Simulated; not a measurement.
## Molecular dynamics of ZnH8Cl2O4 (part 3 of 3)

The same run, continued: ZnH8Cl2O4 (disordered cell, 15 atoms in the cell); DFT LDA, scalar-relativistic, plane waves, PAW, no spin polarisation; cutoff 420 eV, 1×1×1 k-mesh, Fermi–Dirac smearing of 0.05 eV. It belongs to a series of runs on one base structure; here: dynamics from the start.

Geometry of the input (Å; fractional positions):
```
6.2300  0.0000  0.0000
0.0000  6.2300  0.0000
0.0000  0.0000  6.2300
O  0.6401  0.2412  0.2746
H  0.7010  0.3547  0.1791
H  0.5639  0.1226  0.1839
O  0.2982  0.0493  0.5325
H  0.3188  -0.0370  0.3919
H  0.2951  -0.0574  0.6484
O  0.0960  0.6320  0.4709
H  -0.0146  0.7453  0.4546
H  0.0866  0.5558  0.3300
O  1.0572  0.4084  0.0918
H  1.1498  0.4782  -0.0167
H  1.1151  0.2607  0.0928
Zn 0.4842  0.2952  0.5291
Cl 0.3965  0.8886  0.1108
Cl 0.5076  0.4996  0.7914
```

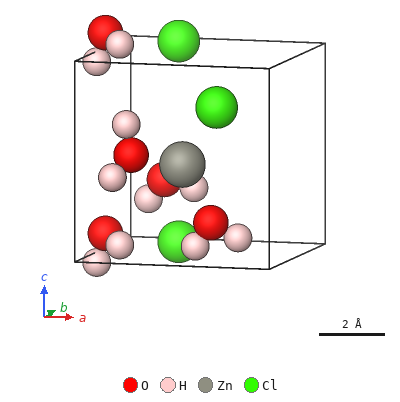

The geometry at step 228 of the log (spheres-only view of the cell of the calculation, seen slightly off an axis).

## Trajectory as extended XYZ, continued
```
15
Lattice="6.2300 0.0000 0.0000 0.0000 6.2300 0.0000 0.0000 0.0000 6.2300" Properties=species:S:1:pos:R:3:forces:R:3 step=145 time_fs=72.5 energy=-7682.18486 temperature=1765.8
O     3.6049    1.7073    1.3852   -0.2524  -2.9324  -0.4923
H     4.5921    1.5689    1.2992   -0.6614   0.4157  -0.0061
H     3.1212    0.7499    0.8140    0.7717   1.8675   0.8701
O     1.9012    0.4568    3.6317   -1.2890  -0.2613  -0.6095
H     1.0825    0.1745    3.1636    0.6094  -0.2829   0.6083
H     2.0111    0.1578    4.6555   -0.5495  -0.1080  -0.7851
O     1.2661    4.1883    2.3886   -0.5016   3.2087  -0.6391
H     1.0661    4.8226    1.5739    0.8960  -1.8416   1.7118
H     1.3203    3.3273    1.9905   -0.5449  -1.1319  -1.1654
O     6.6629    2.2033    0.8533   -2.3559   2.3238  -1.0856
H     6.3111    2.7696    0.0486    0.9666  -1.4515   1.9466
H     7.2364    1.5466    0.4933    1.1467  -1.4340  -1.1489
Zn    2.9630    1.8253    3.1855    1.2535   1.5474  -0.1882
Cl    2.1756    5.7183   -0.1328    0.4186   0.2346   1.7392
Cl    3.4536    2.9737    4.9310    0.0921  -0.1539  -0.7557
15
Lattice="6.2300 0.0000 0.0000 0.0000 6.2300 0.0000 0.0000 0.0000 6.2300" Properties=species:S:1:pos:R:3:forces:R:3 step=155 time_fs=77.5 energy=-7682.27438 temperature=1946.9
O     3.6219    1.7363    1.4085   -0.8623  -1.3234   0.0567
H     4.5725    1.5854    1.2069    0.0457   0.1889  -0.0483
H     3.0310    0.9741    1.0157    0.9758   0.5125  -0.5376
O     1.8861    0.4572    3.6639    0.0181   0.9108  -0.5096
H     1.1068    0.1521    3.1802   -0.1603  -0.4613   0.3611
H     2.0048    0.2317    4.7516   -0.5927  -0.2000  -1.2106
O     1.3391    4.2413    2.3793   -0.2410  -2.0836   2.6750
H     1.3941    4.9046    1.7274    0.5611   1.0928  -2.3120
H     1.4799    3.3403    2.0034   -0.6167   0.8950  -0.7214
O     6.6743    2.1545    0.8501    0.1846  -2.3881  -2.0546
H     6.5048    2.8283    0.1757   -0.2272   1.0091   0.0797
H     6.9074    1.3996    0.1510   -0.0322   1.0112   2.0502
Zn    2.9396    1.8564    3.1342    0.7585   1.0657   1.1937
Cl    2.1202    5.7290   -0.1394    0.2186  -0.0673   1.8039
Cl    3.4971    2.9446    4.9171   -0.0300  -0.1624  -0.8260
15
Lattice="6.2300 0.0000 0.0000 0.0000 6.2300 0.0000 0.0000 0.0000 6.2300" Properties=species:S:1:pos:R:3:forces:R:3 step=166 time_fs=83.0 energy=-7681.64177 temperature=2006.2
O     3.6552    1.7806    1.4533   -1.1206  -2.4400  -2.5562
H     4.5527    1.6957    0.9928   -0.9127   0.3936   0.8557
H     2.9228    1.1080    0.9313    2.0130   1.1182   0.2902
O     1.8878    0.4659    3.6788   -3.7607  -0.3152  -5.6812
H     1.0364   -0.0766    3.2666    2.9801   1.6337   0.9494
H     1.9197    0.1355    4.5575    0.4691  -0.7815   2.9832
O     1.4174    4.2791    2.3831    0.7866   0.3658  -2.0048
H     1.7139    4.9809    1.6737   -0.2560  -0.3198   1.1104
H     1.5781    3.5789    1.6974   -0.4858  -0.3483   0.7543
O     6.6757    2.0706    0.7951   -0.3391   4.5058   1.0851
H     6.6846    3.0679    0.4014   -0.2774  -3.3000   0.6551
H     6.6095    1.4224    0.1221    0.3971  -1.2334  -1.9300
Zn    2.9191    1.9083    3.0781    0.2731   0.8766   1.9924
Cl    2.0403    5.7509   -0.1191    0.3179  -0.1391   1.9959
Cl    3.5414    2.9242    4.8687   -0.0845  -0.0163  -0.4996
15
Lattice="6.2300 0.0000 0.0000 0.0000 6.2300 0.0000 0.0000 0.0000 6.2300" Properties=species:S:1:pos:R:3:forces:R:3 step=176 time_fs=88.0 energy=-7680.95495 temperature=1752.1
O     3.6742    1.8234    1.4771   -1.9739  -3.0414  -4.1863
H     4.4538    1.9276    0.8871    0.1529   0.3781   0.5145
H     2.9267    1.1531    0.7953    2.0260   1.4007   1.4469
O     1.8440    0.4638    3.6287    2.7320   2.9911   2.4300
H     1.2555   -0.1674    3.3768   -3.1292  -2.9955  -2.4895
H     1.8832    0.0619    4.7076    0.6467   1.3345  -1.6132
O     1.4598    4.2852    2.3351    1.2691   0.2685  -1.4617
H     2.0055    5.0000    1.8568   -0.4384  -0.1715   1.1927
H     1.5016    3.7805    1.4891   -0.4750  -0.5321   0.5658
O     6.6786    2.0554    0.7629   -1.5186  -8.4464   1.1904
H     6.7686    2.8968    0.5595    0.1299   6.3214  -2.8239
H     6.4642    1.3668    0.0209    1.0391   2.1179   1.3026
Zn    2.8965    1.9670    3.0265   -0.8955   0.2091   2.5473
Cl    1.9632    5.7709   -0.0859    0.4885  -0.0353   1.4247
Cl    3.5701    2.9011    4.8169   -0.0536   0.2010  -0.0401
15
Lattice="6.2300 0.0000 0.0000 0.0000 6.2300 0.0000 0.0000 0.0000 6.2300" Properties=species:S:1:pos:R:3:forces:R:3 step=186 time_fs=93.0 energy=-7681.37612 temperature=1964.9
O     3.6679    1.8285    1.4633    3.6894   1.8112   0.1180
H     4.3892    2.2550    0.9377    0.1882   0.1543   0.5512
H     3.2144    1.3472    0.8513   -2.8966  -3.1354  -3.6367
O     1.7969    0.4512    3.5844   -0.9678  -1.3797  -1.5126
H     1.2201   -0.3949    3.1657    1.5170   2.7337   1.5598
H     2.0573    0.2321    4.5936   -0.6290  -0.2594  -0.6632
O     1.5167    4.2993    2.2441    0.0754  -0.6370   1.9953
H     2.0894    5.1038    2.1865    0.1871  -0.9098  -1.2581
H     1.3000    3.8708    1.3977    0.5044   0.9127  -0.1326
O     6.7036    2.0287    0.7359   -0.0691   5.5305   0.4503
H     6.7247    3.0437    0.3035   -0.2597  -3.6093   0.9882
H     6.5057    1.5009   -0.0126   -0.0170  -1.5670  -1.8000
Zn    2.8737    2.0149    2.9751   -1.8132   0.0425   2.9282
Cl    1.8866    5.7786   -0.0579    0.4889  -0.0324   0.1452
Cl    3.5917    2.8815    4.7485    0.0018   0.3452   0.2671
15
Lattice="6.2300 0.0000 0.0000 0.0000 6.2300 0.0000 0.0000 0.0000 6.2300" Properties=species:S:1:pos:R:3:forces:R:3 step=197 time_fs=98.5 energy=-7681.07274 temperature=1579.1
O     3.7168    1.8312    1.4184   -0.6415  -2.1521  -3.8327
H     4.3333    2.5529    1.1329   -0.3150  -0.8164  -0.3617
H     3.1922    1.2184    0.5314    1.2266   1.6058   2.5206
O     1.7409    0.4260    3.4957    4.5226   7.0681   1.8264
H     1.2766   -0.2466    3.1643   -3.3235  -4.9439  -1.8514
H     2.1145    0.3957    4.4322   -1.0218  -1.2415   0.0114
O     1.5392    4.3077    2.1787    0.4461  -0.4832   0.6529
H     2.2275    5.0462    2.1315   -0.9139  -1.2666  -0.7221
H     1.1678    4.1657    1.2542    1.0126   0.6511   1.0652
O     6.7303    2.0498    0.6944   -0.1688  -3.5321   0.1766
H     6.5586    2.7707    0.1776   -0.6705   4.5693  -1.8751
H     6.5881    1.4542   -0.1120    0.6356  -0.6949   1.6512
Zn    2.8640    2.0693    2.9412   -1.8802  -0.2401   0.5694
Cl    1.8108    5.7671   -0.0333    0.9813   0.8886  -0.6042
Cl    3.6165    2.8588    4.6782    0.1107   0.5880   0.7735
15
Lattice="6.2300 0.0000 0.0000 0.0000 6.2300 0.0000 0.0000 0.0000 6.2300" Properties=species:S:1:pos:R:3:forces:R:3 step=207 time_fs=103.5 energy=-7681.42633 temperature=1477.5
O     3.7665    1.8158    1.3045    3.2740   3.7933   7.0063
H     4.3641    2.5766    1.1471    0.0633  -0.8180  -0.9948
H     3.3682    1.3651    0.6820   -3.3200  -3.5929  -6.2963
O     1.7328    0.4224    3.4293   -1.1242  -1.0497  -0.6869
H     1.1106   -0.4794    3.1396    2.5286   2.5073   0.3713
H     1.9361    0.3256    4.4037   -0.3372  -0.3697  -0.1898
O     1.5628    4.3062    2.1462    1.2091   0.0508   0.3227
H     2.3896    4.8185    1.8808   -0.4120  -0.4103   1.0968
H     1.2342    4.5388    1.2183   -0.7070  -0.6317   0.1603
O     6.7172    2.0743    0.6532   -1.1624   1.4401  -1.7937
H     6.3553    2.8699    0.0743    1.2127  -2.4413   1.0962
H     6.8489    1.2346    0.0761   -0.1563   1.2298   0.7067
Zn    2.8532    2.1125    2.9078   -1.7617  -1.0296  -0.5214
Cl    1.7608    5.7530   -0.0250    0.4448   0.6164  -1.0341
Cl    3.6465    2.8429    4.6334    0.2483   0.7055   0.7566
15
Lattice="6.2300 0.0000 0.0000 0.0000 6.2300 0.0000 0.0000 0.0000 6.2300" Properties=species:S:1:pos:R:3:forces:R:3 step=217 time_fs=108.5 energy=-7681.48849 temperature=1735.7
O     3.8152    1.8070    1.2332   -3.4704  -2.7327  -1.7655
H     4.4288    2.4696    0.9254    0.9176   0.4886  -0.5026
H     3.2260    1.3725    0.3196    1.9126   1.4052   3.1076
O     1.7064    0.4063    3.3699    3.4380   6.4911   3.9830
H     1.2783   -0.3205    3.1386   -3.0673  -5.8439  -3.3112
H     1.6550    0.2179    4.3930    0.5725   0.7639  -0.8408
O     1.6038    4.2900    2.1206    0.4462  -0.6300   0.1266
H     2.5187    4.5358    1.8427   -0.4533   0.1429   0.3471
H     1.1455    4.6437    1.2561    0.4807  -0.8870   1.0839
O     6.6681    2.1220    0.6390    0.3237  -0.3297   1.3806
H     6.2296    2.6457   -0.0200   -0.0223   0.1878  -1.3007
H     7.0797    1.2768    0.3067   -0.5619   0.2489  -0.3581
Zn    2.8380    2.1455    2.8769   -1.2852  -1.1305  -1.4418
Cl    1.7142    5.7443   -0.0295    0.5193   1.0676  -1.3889
Cl    3.6754    2.8400    4.5957    0.2499   0.7580   0.8808
15
Lattice="6.2300 0.0000 0.0000 0.0000 6.2300 0.0000 0.0000 0.0000 6.2300" Properties=species:S:1:pos:R:3:forces:R:3 step=228 time_fs=114.0 energy=-7681.13256 temperature=1737.7
O     3.8502    1.7730    1.1340    3.3695   1.4260   4.4916
H     4.5700    2.2818    0.6266    0.5023  -0.4747   1.8785
H     3.3699    1.6946    0.3990   -4.5870  -1.5471  -4.9926
O     1.6814    0.4334    3.3252   -0.3539  -1.0652  -2.4266
H     1.3731   -0.5738    2.7441    1.7096   2.6547   2.0274
H     1.5696    0.2729    4.2923    0.1163  -0.2222   0.2112
O     1.6532    4.2357    2.0853   -1.4250  -0.8646   2.6081
H     2.5603    4.3700    1.8436    0.8973   1.0233  -1.0833
H     1.0254    4.6424    1.4120    0.9404  -0.6087  -0.9447
O     6.5782    2.2030    0.6216    0.0480  -0.3653  -3.2265
H     6.2171    2.4952   -0.3307    1.4007  -0.8247   2.4249
H     7.2665    1.4076    0.3875   -1.9734   1.1433   0.2726
Zn    2.8227    2.1760    2.8539   -0.9954  -1.8148  -1.0812
Cl    1.6703    5.7701   -0.0436    0.0875   0.7637  -0.7053
Cl    3.7268    2.8430    4.5735    0.2632   0.7763   0.5458
15
Lattice="6.2300 0.0000 0.0000 0.0000 6.2300 0.0000 0.0000 0.0000 6.2300" Properties=species:S:1:pos:R:3:forces:R:3 step=238 time_fs=119.0 energy=-7681.90895 temperature=1776.3
O     3.8975    1.7555    1.0562   -3.6770   0.1435  -1.1398
H     4.8054    2.0487    0.6791   -0.5998  -0.2112   0.6149
H     3.0660    1.8186    0.2878    3.7104  -0.4415   2.1566
O     1.6764    0.4474    3.2535    0.3676   5.3324   2.2849
H     1.7056   -0.3159    2.7541    0.0908  -3.6173  -1.8420
H     1.5877    0.2864    4.2430    0.2210  -0.4615  -0.4733
O     1.6908    4.1504    2.0704    2.4233  -0.3460   0.0874
H     2.6080    4.3537    1.6644   -1.4669  -0.0681   0.5687
H     1.1483    4.5311    1.3075   -0.0003  -0.5497  -0.0604
O     6.5117    2.2676    0.5766    0.5819  -0.8258  -1.9027
H     6.4875    2.1991   -0.4101   -1.0439   1.2455  -0.1718
H     7.1939    1.5296    0.4575   -0.3654  -0.6591   1.5925
Zn    2.8097    2.1916    2.8246   -0.2617  -1.0227  -1.2113
Cl    1.6665    5.7997   -0.0622    0.0865   0.8857  -0.7050
Cl    3.7810    2.8437    4.5444   -0.0662   0.5958   0.2014
15
Lattice="6.2300 0.0000 0.0000 0.0000 6.2300 0.0000 0.0000 0.0000 6.2300" Properties=species:S:1:pos:R:3:forces:R:3 step=248 time_fs=124.0 energy=-7681.65367 temperature=1716.4
O     3.9066    1.7552    0.9868    7.0628  -2.1460   9.4648
H     4.9788    1.8110    0.8736   -1.6918   0.6447  -0.6399
H     3.2987    1.9197    0.4265   -5.8036   1.6397  -7.6223
O     1.6857    0.5258    3.2160    1.5372  -2.5293  -2.1439
H     2.0330   -0.3902    2.6595   -1.5306   2.9546   1.4873
H     1.5792    0.0881    4.1125    0.2081   0.7289   0.3972
O     1.7422    4.0551    2.0463   -0.0957  -0.8430   0.2248
H     2.5183    4.3479    1.5653    1.4976   0.5452  -0.5227
H     1.1632    4.2119    1.2248   -0.3800  -0.3671   0.5209
O     6.4735    2.3012    0.5188    0.7852  -1.8037  -1.7342
H     6.5035    2.1646   -0.5207   -0.1970   0.3369   2.5578
H     7.1453    1.5522    0.8202   -1.5317   0.9003  -0.9837
Zn    2.7966    2.2058    2.7999    0.1812  -0.6962  -0.5973
Cl    1.6723    5.8478   -0.0872    0.0128   0.1158  -0.2125
Cl    3.8342    2.8482    4.5210   -0.0545   0.5191  -0.1964
15
Lattice="6.2300 0.0000 0.0000 0.0000 6.2300 0.0000 0.0000 0.0000 6.2300" Properties=species:S:1:pos:R:3:forces:R:3 step=259 time_fs=129.5 energy=-7681.80177 temperature=1988.7
O     3.9490    1.7589    0.9797   -5.1868   0.5196  -0.7996
H     4.8971    1.7065    0.9899    1.3803   0.6020  -0.7090
H     3.4356    2.1281   -0.1095    2.4503  -1.1961   2.9033
O     1.7068    0.5939    3.1805   -2.4482   3.7195   3.3923
H     2.1516   -0.0351    2.7511    2.8133  -4.3261  -4.0092
H     1.6472    0.0754    4.0697   -0.2156   1.2640   0.6153
O     1.8126    3.9453    2.0323    1.1156  -0.8528   0.0767
H     2.5342    4.4500    1.5495   -0.8493  -0.2432  -0.1411
H     1.1592    3.7136    1.3039    0.0161  -0.0256   0.0057
O     6.4262    2.3433    0.4880   -0.2657   2.1803  -2.8417
H     6.6872    2.1771   -0.4982   -0.5234   0.0374   2.3304
H     6.7987    1.6447    0.9827    1.3619  -2.3252   0.6564
Zn    2.7721    2.2173    2.7761    0.4565   0.2126  -1.2187
Cl    1.6755    5.9068   -0.1171    0.0566  -0.0544  -0.4721
Cl    3.8777    2.8548    4.5059   -0.1615   0.4879   0.2114
15
Lattice="6.2300 0.0000 0.0000 0.0000 6.2300 0.0000 0.0000 0.0000 6.2300" Properties=species:S:1:pos:R:3:forces:R:3 step=269 time_fs=134.5 energy=-7682.29422 temperature=2019.1
O     3.9500    1.7772    0.9804   -0.6534  -0.7472   1.1093
H     4.9102    1.7421    0.9285    1.4585  -0.0654   1.4892
H     4.0301    2.0341    0.0425   -2.0476   0.5090  -1.2832
O     1.7467    0.6559    3.1508    1.7562  -1.0273  -2.0147
H     2.3491    0.0299    2.4799   -2.3085   1.4826   2.6642
H     1.7380    0.4158    4.1639    0.5061  -0.5140  -0.7399
O     1.9206    3.8220    1.9849   -0.9924  -1.7600  -0.1143
H     2.3458    4.5694    1.5004   -0.2877  -0.4340  -0.8531
H     1.2447    3.2911    1.3664    0.4951   1.5271  -0.0014
O     6.4100    2.3899    0.4737    1.6288  -2.6038   1.1932
H     6.8143    2.1560   -0.4242   -0.4340   0.1674   1.1759
H     6.6559    1.4832    1.0252   -0.1967   2.0510  -2.0221
Zn    2.7510    2.2313    2.7582    1.1210   0.9952  -0.3727
Cl    1.6720    5.9531   -0.1529   -0.0379   0.0453   0.0541
Cl    3.9048    2.8589    4.4788   -0.0077   0.3739  -0.2847
15
Lattice="6.2300 0.0000 0.0000 0.0000 6.2300 0.0000 0.0000 0.0000 6.2300" Properties=species:S:1:pos:R:3:forces:R:3 step=279 time_fs=139.5 energy=-7681.85096 temperature=1651.4
O     3.9432    1.7981    0.9797    3.5680  -0.6723  -1.1300
H     4.9669    1.7362    1.1697   -2.4506   0.2670   0.6821
H     4.2854    1.9667   -0.0320   -2.3745   0.0189   1.6535
O     1.8137    0.7269    3.0951   -2.0442   2.5364   2.0657
H     2.1786    0.1299    2.4984    1.1182  -2.8900  -1.4405
H     1.8741    0.6362    4.0969    0.1792  -1.3749  -0.1883
O     2.0244    3.7193    1.9136   -0.6270   1.7821  -1.0240
H     2.0927    4.5543    1.3194    0.5913  -0.3683   0.3361
H     1.3923    3.2631    1.3145   -1.2721  -0.5524  -0.5689
O     6.4085    2.4082    0.4859    2.2136  -0.8156  -2.6705
H     6.9396    2.0523   -0.3752   -1.2726   1.6684   1.2974
H     6.6014    1.5038    0.7769    0.2040  -1.3899   1.3447
Zn    2.7374    2.2438    2.7393    2.4496   1.4131  -0.3686
Cl    1.6631    5.9866   -0.1915   -0.1391   0.1191   0.2328
Cl    3.9231    2.8709    4.4583   -0.1439   0.2583  -0.2216
15
Lattice="6.2300 0.0000 0.0000 0.0000 6.2300 0.0000 0.0000 0.0000 6.2300" Properties=species:S:1:pos:R:3:forces:R:3 step=290 time_fs=145.0 energy=-7681.57666 temperature=1641.7
O     3.9829    1.7898    0.9688   -3.3010  -1.3679   5.2869
H     4.6981    1.7149    1.5592    2.2007   0.0825  -0.1370
H     3.9908    1.9148    0.0714    0.9028   0.7813  -4.1653
O     1.8480    0.8119    3.0441   -0.6905  -5.0363   0.9017
H     2.0195   -0.0495    2.4517   -0.5108   2.1650   1.3075
H     1.9743    0.4997    4.0441   -0.4345   0.1338  -1.2655
O     2.1211    3.6645    1.8140   -3.2814   2.7292  -4.2745
H     1.9691    4.4600    1.1071    1.4330  -0.1420   1.2188
H     1.3796    3.2240    1.1267    0.2953  -0.7865   1.7361
O     6.4505    2.4028    0.5003    0.5747  -2.7846   0.3917
H     6.9494    2.2015   -0.3083    0.3011   0.6173  -1.0302
H     6.4393    1.3397    0.6699    0.1855   2.2622   0.1451
Zn    2.7304    2.2722    2.7221    2.7240   1.5982  -0.0790
Cl    1.6782    6.0078   -0.2287   -0.1657  -0.2921   0.2526
Cl    3.9521    2.9064    4.4271   -0.2332   0.0399  -0.2890
15
Lattice="6.2300 0.0000 0.0000 0.0000 6.2300 0.0000 0.0000 0.0000 6.2300" Properties=species:S:1:pos:R:3:forces:R:3 step=300 time_fs=150.0 energy=-7681.48158 temperature=1474.5
O     4.0003    1.7687    1.0137   -2.4475  -0.6998  -0.1139
H     4.6554    1.7514    1.7225    1.2214   0.0275  -1.4837
H     3.8838    1.7912   -0.0442    1.3464   0.2441   2.3594
O     1.8454    0.8137    3.0112   -0.5679  -2.8083   4.0769
H     1.7045    0.0102    2.5168   -0.1946  -0.6357  -1.7119
H     2.0209    0.2903    3.9797   -0.5752   1.7509  -1.1639
O     2.1715    3.6631    1.6811   -1.8254   1.2797  -1.4633
H     2.2076    4.5147    1.1181    0.2558  -0.4309   0.0627
H     1.4302    3.0881    1.2120   -0.2192   0.7527   0.0441
O     6.5028    2.3546    0.4960    2.3179   3.1382  -2.4929
H     7.0906    2.5764   -0.4061   -2.2422  -1.6738   2.9416
H     6.4109    1.4217    0.6993    0.6425  -1.2476  -0.9151
Zn    2.7297    2.3036    2.6954    2.5167   0.9452   0.2367
Cl    1.7114    6.0278   -0.2416    0.1568  -0.4503  -0.2565
Cl    3.9790    2.9454    4.4004   -0.3856  -0.1920  -0.1202
```

## Results in brief

| quantity | value |
| --- | --- |
| outcome | finished |
| mean temperature over the second half | 1824 K |
| trajectory | 300 steps, 150 fs |
| ensemble | nvt_langevin |
| temperature in the input | 1500.0 K |
| time step | 0.5 fs |
| electrons treated | 58 |
| potential energy (free energy of the electrons) (last step) | −7681.4816 eV |
| Fermi energy (last step) | −0.191 eV |
| largest force (length of the vector) (last step) | 4.983 eV/Å |
| hardware | 1 thread of Arm Neoverse V2, 24 GiB of memory available, shared host |
| wall time | 3.1 min |
| peak memory | 0.33 GiB |

The input asks for low accuracy. The k-point mesh may be coarse for a cell of this size, so the results may not be converged. So short a trajectory is not equilibrated. The logged temperature at the start can lie below the typed one, since it is counted over all degrees of freedom.
